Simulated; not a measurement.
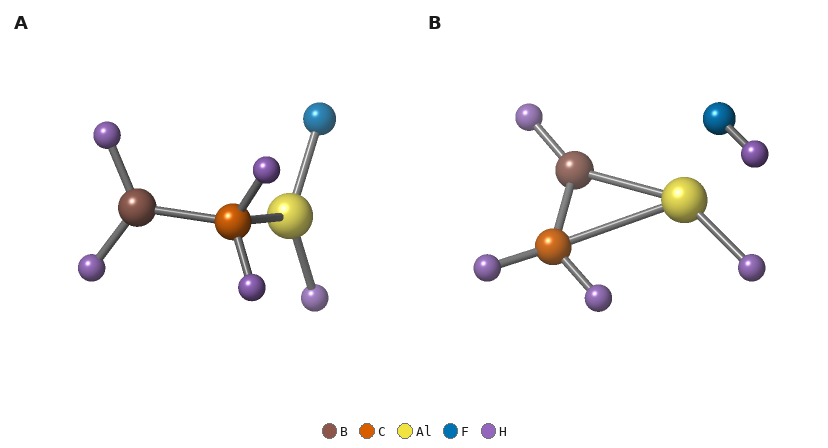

2 stationary structures of one formula. Geometries: PBE0-D4/def2-TZVP. Electronic energies: RHF-CCSD(T) (frozen core)/def2-TZVPP, without zero-point energy. No frequency run is at hand to confirm each as a minimum. Each is one conformer, not always the lowest.

Which is lowest in energy, and by how much?

A is lowest; B lies 352.2 kJ/mol above it.

Give E(B) − E(A) in kJ/mol at these levels too: r2SCAN-D4/def2-TZVPP; B3LYP-D4/def2-TZVPP; PBE0-D4/def2-TZVP; RHF-CCSD(T) (frozen core)/def2-TZVPP; PBE0-D4/def2-TZVPP; ωB97M-V/def2-TZVPP; PBE-D4/def2-TZVPP.

```json
{"level": "r2SCAN-D4/def2-TZVPP", "E(B) − E(A) (kJ/mol)": "+348.1"}
{"level": "B3LYP-D4/def2-TZVPP", "E(B) − E(A) (kJ/mol)": "+360.2"}
{"level": "PBE0-D4/def2-TZVP", "E(B) − E(A) (kJ/mol)": "+345.4"}
{"level": "RHF-CCSD(T) (frozen core)/def2-TZVPP", "E(B) − E(A) (kJ/mol)": "+352.2"}
{"level": "PBE0-D4/def2-TZVPP", "E(B) − E(A) (kJ/mol)": "+341.0"}
{"level": "ωB97M-V/def2-TZVPP", "E(B) − E(A) (kJ/mol)": "+352.0"}
{"level": "PBE-D4/def2-TZVPP", "E(B) − E(A) (kJ/mol)": "+321.6"}
```

Timing: 14 timed runs behind this (inputs of 9 atoms) needed 2.1 to 66 s of wall time each (median 4.4 s), on 2 threads of Arm Neoverse V2. Among them: PBE-D4/def2-TZVPP (2 runs), 2.1 to 2.2 s each; CCSD(T)/def2-TZVPP (2 runs), 66 s each. This isn't a like-for-like benchmark. The hosts were shared, so the times are rough. The program was a development build.
